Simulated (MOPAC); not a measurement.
# PM6-D3H4 run of C3H4SSi (SMILES C#C[SiH]1CS1)

What is the adiabatic ionisation energy of C3H4SSi at PM6-D3H4? 

The results are computed with MOPAC 23.2.5.

1 further run of the same task is left out (set aside as unsound or not needed).

**1. The system as given**

The species is C3H4SSi (9 atoms), meant as a singlet with charge 0. As SMILES, `C#C[SiH]1CS1`. All atoms were displaced at random from a relaxed shape. The run starts from this shape.

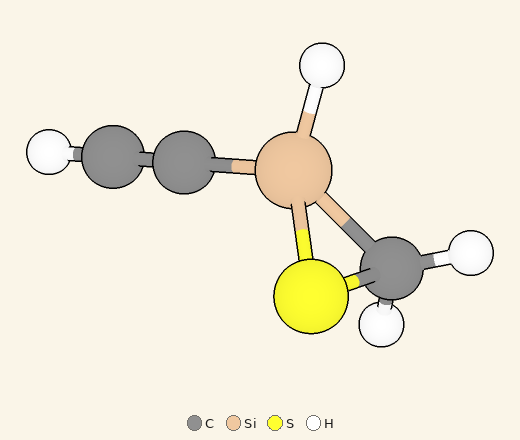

The structure, seen from a chosen angle (carbon grey, silicon light orange, sulfur yellow, hydrogen white).

**2. A structure relaxation at PM6-D3H4**

input.mop reads:

```
PM6-D3H4 DISP GRADIENTS GNORM=0.02 PRECISE CYCLES=300 AUX(PRECISION=9) THREADS=1
C3H4SSi, PM6-D3H4

C     -0.907193 1    -2.058925 1     1.323993 1
C     -0.709614 1    -0.991535 1     0.816292 1
Si    -0.416204 1     0.614345 1     0.017819 1
C      1.013332 1     0.841618 1    -1.088999 1
S      1.247075 1     1.739756 1     0.522626 1
H     -1.081518 1    -2.977704 1     1.799426 1
H     -1.717810 1     1.319230 1    -0.257347 1
H      1.713918 1     0.013766 1    -1.219123 1
H      0.949794 1     1.477393 1    -1.948086 1
```

Command:

```bash
$ mopac input.mop
```

input.out:

```text
MOPAC v23.2.5
PM6-D3H4 CALCULATION RESULTS
[...]
 *  GNORM      - EXIT WHEN GRADIENT NORM DROPS BELOW 0.020
[...]
           Empirical Formula: C3 H4 Si S  =     9 atoms
      MOLECULAR POINT GROUP   :   C1
[...]
 CYCLE:     1 TIME:   0.008 TIME LEFT:  2.00D  GRAD.:    84.810 HEAT:  60.67848
[...]
 CYCLE:    39 TIME:   0.008 TIME LEFT:  2.00D  GRAD.:     0.019 HEAT:  57.86311
[...]
     SCF FIELD WAS ACHIEVED
[...]
     *    WARNING - An energy term is incorrect or missing!
     *    FINAL HEAT OF FORMATION     =     57.86311 KCAL/MOL
     *    SUM OF CONTRIBUTIONS TO HoF =     53.95717 KCAL/MOL
     *                     DIFFERENCE =      3.90594 KCAL/MOL
          TOTAL ENERGY            =       -667.31885 EV
          ELECTRONIC ENERGY       =      -2090.17418 EV
          CORE-CORE REPULSION     =       1422.85534 EV
          COSMO AREA              =        139.81 SQUARE ANGSTROMS
          COSMO VOLUME            =        131.19 CUBIC ANGSTROMS
          GRADIENT NORM           =          0.01934          =       0.00645 PER ATOM
          IONIZATION POTENTIAL    =          8.776552 EV
          HOMO LUMO ENERGIES (EV) =         -8.777 -0.577
          NO. OF FILLED LEVELS    =         13
          MOLECULAR WEIGHT        =        100.2101         POINT GROUP:  C1
[...]
                             CARTESIAN COORDINATES
   1    C       -0.937321962    -2.111643666     1.363619531
   2    C       -0.726440203    -0.971212206     0.796872868
   3   Si       -0.412886132     0.609161519     0.031295038
   4    C        1.007903881     0.836302532    -1.117983562
   5    S        1.263095819     1.770169545     0.533438806
   6    H       -1.109001396    -3.020576093     1.814713746
   7    H       -1.674861349     1.265206303    -0.278748443
   8    H        1.769552153     0.055405706    -1.279266535
   9    H        0.951655484     1.518664036    -1.983649516
           Empirical Formula: C3 H4 Si S  =     9 atoms
      MOLECULAR POINT GROUP   :   C1
[...]
              NET ATOMIC CHARGES AND DIPOLE CONTRIBUTIONS
  ATOM NO.   TYPE          CHARGE      No. of ELECS.   s-Pop       p-Pop       d-Pop
    1          C          -0.111501        4.1115     1.19176     2.91975
    2          C          -0.251915        4.2519     1.22070     3.03122
    3         Si           0.612516        3.3875     1.09456     1.53660     0.75633
    4          C          -0.499894        4.4999     1.11815     3.38175
    5          S          -0.320782        6.3208     1.93945     4.28997     0.09136
    6          H           0.182458        0.8175     0.81754
    7          H           0.030287        0.9697     0.96971
    8          H           0.178872        0.8211     0.82113
    9          H           0.179958        0.8200     0.82004
 DIPOLE           X         Y         Z       TOTAL
 POINT-CHG.    -3.073    -1.740    -1.004     3.671
 HYBRID         1.046    -0.520     0.578     1.304
 SUM           -2.026    -2.260    -0.426     3.065
[...]
 * JOB ENDED NORMALLY *
[...]
```

Run time: 0.14 s. Hardware: 1 thread of Intel Xeon 6975P-C (Granite Rapids), shared host.

Steps, from the record of the run:

```tsv
step	energy from the first frame kept (eV)	largest force (eV/Å)
0	0.0000	1.9256
2	-0.0534	1.0195
4	-0.0961	0.3961
6	-0.1069	0.2995
8	-0.1162	0.4282
10	-0.1195	0.3552
12	-0.1209	0.0428
14	-0.1213	0.0301
16	-0.1214	0.0227
18	-0.1216	0.0259
20	-0.1218	0.0158
22	-0.1218	0.0101
24	-0.1219	0.0204
26	-0.1220	0.0179
28	-0.1220	0.0144
30	-0.1221	0.0056
32	-0.1221	0.0061
34	-0.1221	0.0015
36	-0.1221	0.0008
38	-0.1221	0.0005
```

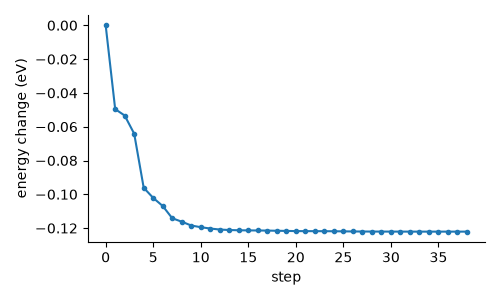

Energy along the run.

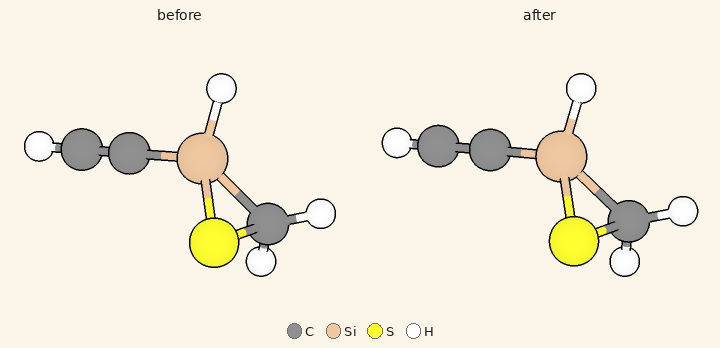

Before and after, at one scale.

After the run. Bond lengths: C1–C2 1.291 Å, C2–Si3 1.784 Å, Si3–C4 1.841 Å, Si3–S5 2.100 Å, C4–S5 1.914 Å, C1–H6 1.029 Å, Si3–H7 1.456 Å, C4–H8 1.103 Å, C4–H9 1.104 Å. Some angles: C1–C2–Si3 179.1°, C2–Si3–C4 120.8°, C2–Si3–S5 121.8°, C4–Si3–S5 57.7°, Si3–C4–S5 68.0°, Si3–S5–C4 54.4°, C2–C1–H6 179.8°, C2–Si3–H7 109.8°, C4–Si3–H7 118.7°, S5–Si3–H7 119.6°.

**3. The doublet cation: a structure relaxation at PM6-D3H4**

calc.mop reads:

```
CHARGE=1 DOUBLET CYCLES=300 DISP UHF GNORM=0.05 PM6-D3H4 AUX(PRECISION=9) THREADS=1
job C3H4SSi

C     -0.937322 1    -2.111644 1     1.363620 1
C     -0.726440 1    -0.971212 1     0.796873 1
Si    -0.412886 1     0.609162 1     0.031295 1
C      1.007904 1     0.836303 1    -1.117984 1
S      1.263096 1     1.770170 1     0.533439 1
H     -1.109001 1    -3.020576 1     1.814714 1
H     -1.674861 1     1.265206 1    -0.278748 1
H      1.769552 1     0.055406 1    -1.279267 1
H      0.951655 1     1.518664 1    -1.983650 1
```

Command:

```bash
$ mopac calc.mop
```

calc.out, cut to the lines that bear on the results:

```text
MOPAC v23.2.5
PM6-D3H4 CALCULATION RESULTS
[...]
 *  GNORM      - EXIT WHEN GRADIENT NORM DROPS BELOW 0.050
[...]
           Empirical Formula: C3 H4 Si S  =     9 atoms
      MOLECULAR POINT GROUP   :   C1
[...]
 CYCLE:     1 TIME:   0.102 TIME LEFT:  2.00D  GRAD.:    83.421 HEAT:  244.6669
[...]
 CYCLE:    53 TIME:   0.008 TIME LEFT:  2.00D  GRAD.:     0.044 HEAT:  238.3827
[...]
     SCF FIELD WAS ACHIEVED
[...]
     *    WARNING - An energy term is incorrect or missing!
     *    FINAL HEAT OF FORMATION     =    238.38269 KCAL/MOL
     *    SUM OF CONTRIBUTIONS TO HoF =    234.92987 KCAL/MOL
     *                     DIFFERENCE =      3.45282 KCAL/MOL
          TOTAL ENERGY            =       -659.47268 EV
          ELECTRONIC ENERGY       =      -2080.84249 EV
          CORE-CORE REPULSION     =       1421.36981 EV
          COSMO AREA              =        140.47 SQUARE ANGSTROMS
          COSMO VOLUME            =        132.18 CUBIC ANGSTROMS
          GRADIENT NORM           =          0.04374          =       0.01458 PER ATOM
          IONIZATION POTENTIAL    =         13.838210 EV
          ALPHA SOMO LUMO (EV)    =        -13.838 -4.568
          BETA  SOMO LUMO (EV)    =        -14.115 -5.986
          NO. OF ALPHA ELECTRONS  =         13
[...]
                             CARTESIAN COORDINATES
[...]
              NET ATOMIC CHARGES AND DIPOLE CONTRIBUTIONS
  ATOM NO.   TYPE          CHARGE      No. of ELECS.   s-Pop       p-Pop       d-Pop
    1          C           0.099349        3.9007     1.20670     2.69395
    2          C          -0.419045        4.4190     1.20124     3.21780
    3         Si           1.012561        2.9874     1.07034     1.33053     0.58657
    4          C          -0.679643        4.6796     1.12570     3.55394
    5          S           0.279158        5.7208     1.92275     3.17403     0.62407
    6          H           0.202130        0.7979     0.79787
    7          H           0.038508        0.9615     0.96149
    8          H           0.232085        0.7679     0.76791
    9          H           0.234897        0.7651     0.76510
 DIPOLE           X         Y         Z       TOTAL
 POINT-CHG.    -2.315     0.079    -0.198     2.325
 HYBRID         1.716    -0.562    -0.657     1.922
 SUM           -0.599    -0.482    -0.854     1.149
[...]
                    (S**2)  =    1.391205
[...]
 * JOB ENDED NORMALLY *
[...]
```

It took 0.3 s on 1 thread of Intel Xeon 6975P-C (Granite Rapids), shared host.

Step by step:

```tsv
step	energy from the first frame kept (eV)	largest force (eV/Å)
0	0.0000	2.8548
3	-0.2050	1.0838
6	-0.2442	0.8118
9	-0.2670	0.4700
12	-0.2701	0.0805
15	-0.2714	0.1283
18	-0.2718	0.0133
21	-0.2720	0.0195
24	-0.2723	0.0150
27	-0.2724	0.0093
30	-0.2725	0.0086
33	-0.2725	0.0055
36	-0.2725	0.0078
39	-0.2725	0.0062
42	-0.2725	0.0024
45	-0.2725	0.0012
48	-0.2725	0.0126
51	-0.2725	0.0028
52	-0.2725	0.0008
```

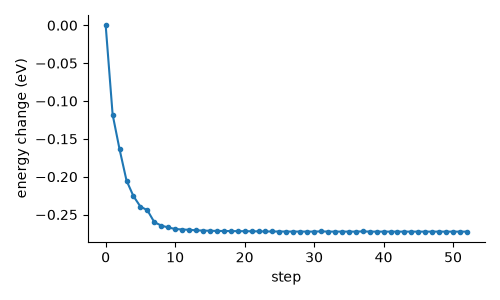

Energy along the run.

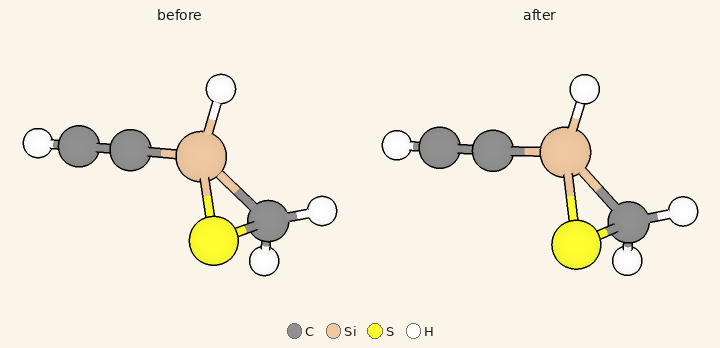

Before and after, at one scale.

After the run. Bond lengths: C1–C2 1.293 Å, C2–Si3 1.757 Å, Si3–C4 1.851 Å, Si3–S5 2.275 Å, C4–S5 1.816 Å, C1–H6 1.039 Å, Si3–H7 1.449 Å, C4–H8 1.115 Å, C4–H9 1.117 Å. Some angles: C1–C2–Si3 178.3°, C2–Si3–C4 122.0°, C2–Si3–S5 116.2°, C4–Si3–S5 51.0°, Si3–C4–S5 76.7°, Si3–S5–C4 52.3°, C2–C1–H6 179.9°, C2–Si3–H7 117.6°, C4–Si3–H7 118.5°, S5–Si3–H7 112.6°.

**4. Outcome**

Level: PM6-D3H4.

| quantity | value |
| --- | --- |
| run 1, PM6-D3H4: total energy at the end | -24.52352 Eh |
| run 1, PM6-D3H4: dipole moment | 3.07 D |
| run 1, PM6-D3H4: HOMO energy | -8.78 eV |
| run 1, PM6-D3H4: LUMO energy | -0.58 eV |
| run 1, PM6-D3H4: HOMO–LUMO gap | 8.20 eV |
| run 1, PM6-D3H4: dispersion energy | -2.09 kJ/mol |
| run 1, PM6-D3H4: heat of formation | 57.9 kcal/mol |
| doublet cation: total energy at the end | -24.23517 Eh |
| doublet cation: HOMO energy (over α and β) | -13.84 eV |
| doublet cation: LUMO energy (over α and β) | -5.99 eV |
| doublet cation: dispersion energy | -2.13 kJ/mol |
| doublet cation: heat of formation | 238.4 kcal/mol |
| doublet cation: ⟨S²⟩ | 1.391 |
| adiabatic ionisation energy (to the doublet cation, no zero-point term) | 7.828 eV |

The adiabatic ionisation energy (to the doublet cation, no zero-point term) is 7.83 eV (181 kcal/mol). The optimisation (run 1, PM6-D3H4) took 38 steps and changed the energy by -0.122 eV. ⟨S²⟩ (doublet cation) is 1.39 where a pure doublet has 0.75: the reference is spin-contaminated. The optimisation (doublet cation) took 52 steps and changed the energy by -0.273 eV.
